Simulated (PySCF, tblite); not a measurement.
# C5H11F2S2−, an ion with solvent molecules as drawn: infrared bands, interaction energy, NMR shifts and electronic excitations, part 2 of 4

tblite 0.8.0 and PySCF 2.14.0. Atoms count from 0, parts from 1. The steps go on from the part before.

## 4. Interaction energy: PBE0-D3(BJ)/def2-SVP

What the job is given:

```
{"job": {"kind": "inter", "xc": "PBE0", "basis": "def2-SVP", "disp": "d3bj", "pairs": true}, "charge": -1, "multiplicity": 1, "parts": [{"atoms": "0-15", "charge": -1, "multiplicity": 1}, {"atoms": "16-17", "charge": 0, "multiplicity": 1}, {"atoms": "18-19", "charge": 0, "multiplicity": 1}]}
C     -1.838729    -0.451343    -0.366530
C     -1.845369     0.642747     0.681539
S     -0.271934     0.696429     1.626653
C      0.812985     1.234454     0.338610
C      1.667363     0.435563    -0.307854
C      1.841025    -1.018092    -0.046931
S      2.662008     1.148739    -1.563064
H     -2.776529    -0.449642    -0.921015
H     -1.020374    -0.294799    -1.066070
H     -1.707572    -1.424316     0.101333
H     -1.980092     1.625761     0.227407
H     -2.622389     0.480431     1.428802
H      0.739598     2.287578     0.112757
H      2.886603    -1.234887     0.168391
H      1.568961    -1.595195    -0.929968
H      1.226113    -1.332210     0.794050
F      3.827466    -1.356794    -2.466125
H      3.241712    -0.043167    -2.000591
F      2.284533    -3.080728    -2.822881
H      2.980984    -2.349329    -2.690228
```

With the program's defaults for keys left out, this is: PBE0-D3(BJ)/def2-SVP interaction energy, counterpoise and uncorrected, gas phase.

The log of the run:

```text
part 1, own basis, geometry of the cluster
coarse grid: 14264 points
cycle   1  E = -991.2582939638  dE =  6.017e-01  |g| = 4.814e-01  |ddm| = 4.224e+00
cycle   2  E = -991.2662087657  dE = -7.915e-03  |g| = 4.775e-01  |ddm| = 2.540e+00
cycle   3  E = -991.3387562177  dE = -7.255e-02  |g| = 8.525e-02  |ddm| = 1.516e+00
cycle   4  E = -991.3407519688  dE = -1.996e-03  |g| = 4.143e-02  |ddm| = 2.322e-01
cycle   5  E = -991.3411999786  dE = -4.480e-04  |g| = 1.543e-02  |ddm| = 8.251e-02
cycle   6  E = -991.3412662283  dE = -6.625e-05  |g| = 2.527e-03  |ddm| = 2.726e-02
cycle   7  E = -991.3412677751  dE = -1.547e-06  |g| = 8.144e-04  |ddm| = 4.065e-03
final grid: 127880 points
cycle   8  E = -991.4425626064  dE = -2.110e-05  |g| = 1.107e-02  |ddm| = 3.527e-02
cycle   9  E = -991.4425210174  dE =  4.159e-05  |g| = 1.626e-02  |ddm| = 3.396e-02
cycle  10  E = -991.4425948416  dE = -7.382e-05  |g| = 1.870e-03  |ddm| = 2.408e-02
cycle  11  E = -991.4425958728  dE = -1.031e-06  |g| = 3.065e-04  |ddm| = 3.399e-03
cycle  12  E = -991.4425958970  dE = -2.419e-08  |g| = 9.100e-05  |ddm| = 5.082e-04
cycle  13  E = -991.4425958990  dE = -2.001e-09  |g| = 2.873e-05  |ddm| = 1.336e-04
cycle  14  E = -991.4425958992  dE = -1.960e-10  |g| = 9.098e-06  |ddm| = 4.286e-05
converged SCF energy = -991.4425958992

part 2, own basis, geometry of the cluster
coarse grid: 1712 points
cycle   1  E = -99.9837229702  dE = -7.918e-02  |g| = 7.274e-01  |ddm| = 7.742e-01
cycle   2  E = -99.4986393730  dE =  4.851e-01  |g| = 1.654e+00  |ddm| = 1.511e+00
cycle   3  E = -100.1220472618  dE = -6.234e-01  |g| = 4.085e-02  |ddm| = 1.058e+00
cycle   4  E = -100.1219278418  dE =  1.194e-04  |g| = 5.223e-02  |ddm| = 6.860e-02
cycle   5  E = -100.1225466649  dE = -6.188e-04  |g| = 1.185e-02  |ddm| = 2.904e-02
cycle   6  E = -100.1225756076  dE = -2.894e-05  |g| = 1.205e-03  |ddm| = 6.554e-03
cycle   7  E = -100.1225758815  dE = -2.738e-07  |g| = 2.584e-04  |ddm| = 5.692e-04
final grid: 16976 points
cycle   8  E = -100.1339230459  dE = -5.251e-06  |g| = 6.413e-04  |ddm| = 3.741e-03
cycle   9  E = -100.1339229351  dE =  1.109e-07  |g| = 9.737e-04  |ddm| = 8.237e-04
cycle  10  E = -100.1339231015  dE = -1.664e-07  |g| = 2.177e-04  |ddm| = 6.853e-04
cycle  11  E = -100.1339231121  dE = -1.065e-08  |g| = 2.880e-05  |ddm| = 1.628e-04
cycle  12  E = -100.1339231123  dE = -1.964e-10  |g| = 4.990e-07  |ddm| = 1.991e-05
converged SCF energy = -100.1339231123

part 3, own basis, geometry of the cluster
coarse grid: 1712 points
cycle   1  E = -100.1851835268  dE = -8.943e-02  |g| = 5.441e-01  |ddm| = 9.365e-01
cycle   2  E = -100.1550928079  dE =  3.009e-02  |g| = 7.230e-01  |ddm| = 7.194e-01
cycle   3  E = -100.2381336216  dE = -8.304e-02  |g| = 1.650e-02  |ddm| = 3.945e-01
cycle   4  E = -100.2381729917  dE = -3.937e-05  |g| = 3.708e-03  |ddm| = 9.016e-03
cycle   5  E = -100.2381749104  dE = -1.919e-06  |g| = 2.721e-04  |ddm| = 1.785e-03
final grid: 16976 points
cycle   6  E = -100.2497697762  dE = -7.835e-06  |g| = 1.019e-03  |ddm| = 3.604e-03
cycle   7  E = -100.2497697013  dE =  7.489e-08  |g| = 1.240e-03  |ddm| = 1.171e-03
cycle   8  E = -100.2497699402  dE = -2.389e-07  |g| = 3.394e-05  |ddm| = 6.659e-04
cycle   9  E = -100.2497699404  dE = -2.075e-10  |g| = 5.593e-06  |ddm| = 2.363e-05
converged SCF energy = -100.2497699404

part 1, own basis, relaxed alone
coarse grid: 14264 points
cycle   1  E = -991.2642177435  dE =  6.078e-01  |g| = 4.741e-01  |ddm| = 4.231e+00
cycle   2  E = -991.2759610628  dE = -1.174e-02  |g| = 4.615e-01  |ddm| = 2.426e+00
cycle   3  E = -991.3425347519  dE = -6.657e-02  |g| = 7.365e-02  |ddm| = 1.386e+00
cycle   4  E = -991.3439644737  dE = -1.430e-03  |g| = 3.759e-02  |ddm| = 2.047e-01
cycle   5  E = -991.3443282751  dE = -3.638e-04  |g| = 1.445e-02  |ddm| = 7.349e-02
cycle   6  E = -991.3443849909  dE = -5.672e-05  |g| = 2.660e-03  |ddm| = 2.417e-02
cycle   7  E = -991.3443866819  dE = -1.691e-06  |g| = 9.201e-04  |ddm| = 4.301e-03
final grid: 127880 points
cycle   8  E = -991.4451979104  dE = -2.527e-05  |g| = 1.058e-02  |ddm| = 3.954e-02
cycle   9  E = -991.4451620912  dE =  3.582e-05  |g| = 1.531e-02  |ddm| = 3.151e-02
cycle  10  E = -991.4452271911  dE = -6.510e-05  |g| = 1.804e-03  |ddm| = 2.246e-02
cycle  11  E = -991.4452281538  dE = -9.627e-07  |g| = 3.371e-04  |ddm| = 3.412e-03
cycle  12  E = -991.4452281831  dE = -2.926e-08  |g| = 9.535e-05  |ddm| = 5.489e-04
cycle  13  E = -991.4452281852  dE = -2.174e-09  |g| = 3.334e-05  |ddm| = 1.482e-04
cycle  14  E = -991.4452281855  dE = -2.642e-10  |g| = 9.335e-06  |ddm| = 4.495e-05
converged SCF energy = -991.4452281855

part 2, own basis, relaxed alone
coarse grid: 1712 points
cycle   1  E = -100.2018317965  dE = -4.569e-02  |g| = 5.287e-01  |ddm| = 1.002e+00
cycle   2  E = -100.1858803355  dE =  1.595e-02  |g| = 6.402e-01  |ddm| = 6.503e-01
cycle   3  E = -100.2483666810  dE = -6.249e-02  |g| = 1.597e-02  |ddm| = 3.440e-01
cycle   4  E = -100.2484031178  dE = -3.644e-05  |g| = 2.503e-03  |ddm| = 8.716e-03
cycle   5  E = -100.2484040066  dE = -8.888e-07  |g| = 1.434e-04  |ddm| = 1.283e-03
final grid: 16976 points
cycle   6  E = -100.2582035737  dE = -8.700e-06  |g| = 2.307e-03  |ddm| = 6.556e-03
cycle   7  E = -100.2582033035  dE =  2.703e-07  |g| = 2.693e-03  |ddm| = 2.549e-03
cycle   8  E = -100.2582044022  dE = -1.099e-06  |g| = 4.355e-05  |ddm| = 1.414e-03
cycle   9  E = -100.2582044025  dE = -2.903e-10  |g| = 7.914e-06  |ddm| = 2.699e-05
converged SCF energy = -100.2582044025

part 3, own basis, relaxed alone: E = -100.2582044025 (as before)

cluster
final grid: 161832 points
cycle   1  E = -1192.0001381568  dE = -2.296e-01  |g| = 2.938e-01  |ddm| = 2.172e+00
cycle   2  E = -1192.0007518081  dE = -6.137e-04  |g| = 3.035e-01  |ddm| = 1.081e+00
cycle   3  E = -1192.0275629107  dE = -2.681e-02  |g| = 8.334e-02  |ddm| = 5.634e-01
cycle   4  E = -1192.0294142938  dE = -1.851e-03  |g| = 1.630e-02  |ddm| = 1.160e-01
cycle   5  E = -1192.0294724293  dE = -5.814e-05  |g| = 8.113e-03  |ddm| = 2.836e-02
cycle   6  E = -1192.0294887487  dE = -1.632e-05  |g| = 1.871e-03  |ddm| = 1.116e-02
cycle   7  E = -1192.0294896226  dE = -8.739e-07  |g| = 5.838e-04  |ddm| = 3.015e-03
cycle   8  E = -1192.0294897098  dE = -8.724e-08  |g| = 1.064e-04  |ddm| = 7.968e-04
cycle   9  E = -1192.0294897126  dE = -2.747e-09  |g| = 4.128e-05  |ddm| = 2.007e-04
cycle  10  E = -1192.0294897130  dE = -4.402e-10  |g| = 1.001e-05  |ddm| = 6.218e-05
converged SCF energy = -1192.0294897130

part 1 in the basis of the cluster
final grid: 161832 points
cycle   1  E = -991.4468787127  dE = -4.282e-03  |g| = 1.626e-02  |ddm| = 6.042e-01
cycle   2  E = -991.4469739394  dE = -9.523e-05  |g| = 1.174e-02  |ddm| = 8.973e-02
cycle   3  E = -991.4470182099  dE = -4.427e-05  |g| = 3.981e-03  |ddm| = 3.478e-02
cycle   4  E = -991.4470227047  dE = -4.495e-06  |g| = 2.103e-03  |ddm| = 1.138e-02
cycle   5  E = -991.4470240099  dE = -1.305e-06  |g| = 5.273e-04  |ddm| = 4.192e-03
cycle   6  E = -991.4470240864  dE = -7.654e-08  |g| = 6.576e-05  |ddm| = 8.224e-04
cycle   7  E = -991.4470240874  dE = -1.040e-09  |g| = 3.784e-05  |ddm| = 1.582e-04
cycle   8  E = -991.4470240878  dE = -3.913e-10  |g| = 6.360e-06  |ddm| = 5.991e-05
converged SCF energy = -991.4470240878

part 2 in the basis of the cluster
final grid: 161832 points
cycle   1  E = -100.1416713791  dE = -7.784e-03  |g| = 3.440e-02  |ddm| = 5.049e-01
cycle   2  E = -100.1409952834  dE =  6.761e-04  |g| = 7.003e-02  |ddm| = 6.152e-02
cycle   3  E = -100.1419530407  dE = -9.578e-04  |g| = 3.483e-03  |ddm| = 4.472e-02
cycle   4  E = -100.1419558829  dE = -2.842e-06  |g| = 1.154e-04  |ddm| = 3.193e-03
cycle   5  E = -100.1419558865  dE = -3.610e-09  |g| = 3.249e-05  |ddm| = 1.282e-04
cycle   6  E = -100.1419558869  dE = -3.553e-10  |g| = 3.787e-06  |ddm| = 3.992e-05
converged SCF energy = -100.1419558869

part 3 in the basis of the cluster
final grid: 161832 points
cycle   1  E = -100.2546328371  dE = -4.865e-03  |g| = 2.203e-02  |ddm| = 5.225e-01
cycle   2  E = -100.2546426384  dE = -9.801e-06  |g| = 2.542e-02  |ddm| = 4.231e-02
cycle   3  E = -100.2547447168  dE = -1.021e-04  |g| = 2.105e-03  |ddm| = 1.847e-02
cycle   4  E = -100.2547456063  dE = -8.895e-07  |g| = 9.523e-05  |ddm| = 3.015e-03
cycle   5  E = -100.2547456078  dE = -1.510e-09  |g| = 1.640e-05  |ddm| = 9.287e-05
cycle   6  E = -100.2547456079  dE = -4.613e-11  |g| = 1.323e-06  |ddm| = 1.376e-05
converged SCF energy = -100.2547456079

parts 1 and 2 in the basis of the cluster
final grid: 161832 points
cycle   1  E = -1091.6878566387  dE = -1.649e-01  |g| = 2.764e-01  |ddm| = 1.929e+00
cycle   2  E = -1091.6875787684  dE =  2.779e-04  |g| = 2.905e-01  |ddm| = 1.065e+00
cycle   3  E = -1091.7126416433  dE = -2.506e-02  |g| = 7.988e-02  |ddm| = 5.648e-01
cycle   4  E = -1091.7143731102  dE = -1.731e-03  |g| = 1.239e-02  |ddm| = 1.118e-01
cycle   5  E = -1091.7144062015  dE = -3.309e-05  |g| = 6.996e-03  |ddm| = 2.336e-02
cycle   6  E = -1091.7144182599  dE = -1.206e-05  |g| = 1.645e-03  |ddm| = 9.278e-03
cycle   7  E = -1091.7144189321  dE = -6.723e-07  |g| = 5.324e-04  |ddm| = 2.787e-03
cycle   8  E = -1091.7144190052  dE = -7.306e-08  |g| = 1.063e-04  |ddm| = 7.494e-04
cycle   9  E = -1091.7144190080  dE = -2.863e-09  |g| = 4.472e-05  |ddm| = 2.286e-04
cycle  10  E = -1091.7144190086  dE = -5.093e-10  |g| = 1.048e-05  |ddm| = 6.796e-05
converged SCF energy = -1091.7144190086

parts 1 and 3 in the basis of the cluster
final grid: 161832 points
cycle   1  E = -1091.7114597792  dE = -1.215e-02  |g| = 2.930e-02  |ddm| = 8.976e-01
cycle   2  E = -1091.7117307655  dE = -2.710e-04  |g| = 2.469e-02  |ddm| = 1.477e-01
cycle   3  E = -1091.7118926326  dE = -1.619e-04  |g| = 1.016e-02  |ddm| = 5.372e-02
cycle   4  E = -1091.7119192766  dE = -2.664e-05  |g| = 3.536e-03  |ddm| = 1.742e-02
cycle   5  E = -1091.7119230939  dE = -3.817e-06  |g| = 9.530e-04  |ddm| = 8.433e-03
cycle   6  E = -1091.7119233662  dE = -2.723e-07  |g| = 1.688e-04  |ddm| = 1.984e-03
cycle   7  E = -1091.7119233730  dE = -6.818e-09  |g| = 7.992e-05  |ddm| = 3.606e-04
cycle   8  E = -1091.7119233745  dE = -1.510e-09  |g| = 3.367e-05  |ddm| = 1.664e-04
cycle   9  E = -1091.7119233748  dE = -3.133e-10  |g| = 6.458e-06  |ddm| = 5.250e-05
converged SCF energy = -1091.7119233748

parts 2 and 3 in the basis of the cluster
final grid: 161832 points
cycle   1  E = -200.4045904655  dE = -3.860e-02  |g| = 6.072e-02  |ddm| = 8.320e-01
cycle   2  E = -200.4040396671  dE =  5.508e-04  |g| = 9.409e-02  |ddm| = 1.642e-01
cycle   3  E = -200.4057935317  dE = -1.754e-03  |g| = 1.994e-02  |ddm| = 6.792e-02
cycle   4  E = -200.4058575929  dE = -6.406e-05  |g| = 3.540e-03  |ddm| = 1.177e-02
cycle   5  E = -200.4058594633  dE = -1.870e-06  |g| = 2.520e-03  |ddm| = 6.106e-03
cycle   6  E = -200.4058604962  dE = -1.033e-06  |g| = 2.018e-04  |ddm| = 1.578e-03
cycle   7  E = -200.4058605119  dE = -1.562e-08  |g| = 3.112e-05  |ddm| = 2.895e-04
cycle   8  E = -200.4058605132  dE = -1.301e-09  |g| = 6.297e-06  |ddm| = 1.259e-04
cycle   9  E = -200.4058605132  dE = -2.069e-11  |g| = 1.374e-06  |ddm| = 1.455e-05
converged SCF energy = -200.4058605132

Interaction energy (kcal/mol)
  counterpoise     -118.286
  uncorrected      -129.251
  dispersion part    -1.717
  deformation        84.917
  binding           -33.369

Decomposition of the uncorrected value (kcal/mol)
  electrostatic     -87.052
  Pauli             121.993
  orbital          -162.475
  dispersion         -1.717

Charge of each part in the cluster: -0.614 -0.252 -0.134

Pairs (kcal/mol): 1-2 -79.734, 1-3 -6.913, 2-3 -5.984
  two-body sum -92.630, many-body rest -25.656
```

Run time: 94 s. Hardware: 1 thread of Arm Neoverse V1, shared host; peak memory 0.65 GiB.

Contacts at this geometry (a selection, picked against the atoms' radii; other short pairs can be missing):

```csv
atoms,distance (Å),kind (by distance and angle),angle (°)
S6···H17,1.40,bonding distance,–
H19···F16,1.32,hydrogen bond,176
```

The decomposition goes in steps from the parts' own densities: electrostatics between them unchanged, then the rise on making their orbitals orthogonal (called Pauli here; it holds the exchange-correlation between the parts too, so it can be small or negative at long range), then orbital relaxation, then the dispersion term. Charges of the parts share the cluster's density out in proportion to the parts' own densities.

The SCF energies in the log hold no dispersion term; the tabulated energies do.

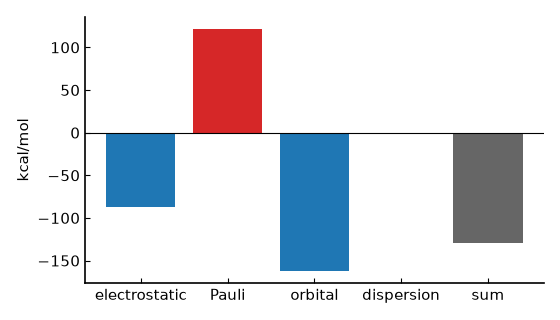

The terms of the uncorrected interaction energy.

The parts:

```
part           SMILES  deformation (kcal/mol)  HOMO alone (eV)  charge in the cluster (e)
   1  CCS/C=C(\C)[S-]                    1.68            -0.03                     -0.614
   2                F                   77.95           -10.88                     -0.252
   3                F                    5.29           -10.88                     -0.134
```

At this geometry H17 has moved to S6 of another part (1.40 Å), so this energy is mostly that of cutting a chemical bond between strained fragments, not an intermolecular interaction.

(Part 2 of 4 ends here.)
